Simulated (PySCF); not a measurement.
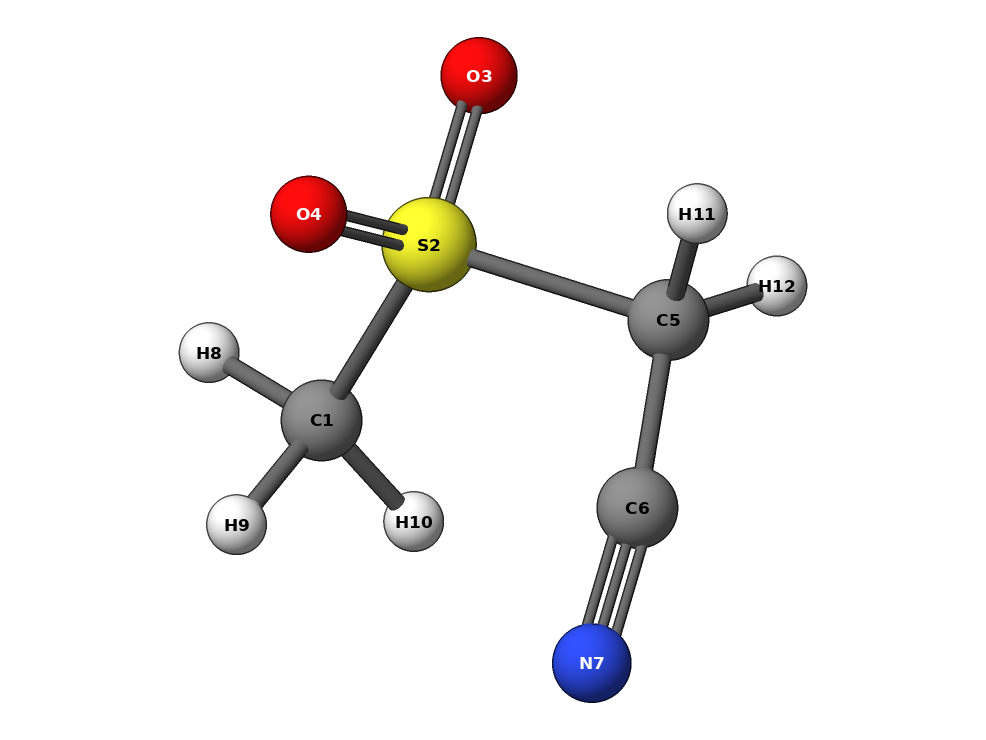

The questions are on isotropic NMR shieldings of the O atoms. Geometry: a frame of a GFN2-xTB molecular-dynamics simulation, not a minimum. Properties computed with GIAO PBE0/pcSseg-1 NMR shielding, non-relativistic, gas phase (PySCF 2.14.0).

Give the isotropic NMR shieldings of the O atoms atom by atom.

```csv
atom,σ (ppm)
O3,88.3
O4,95.4
```

Timing: the PBE0/pcSseg-1 NMR shielding run behind this (12 atoms in its input) took 15 s (wall time) on one thread of Arm Neoverse V1, with a peak memory of 0.74 GiB. The host was shared, so the time is rough.
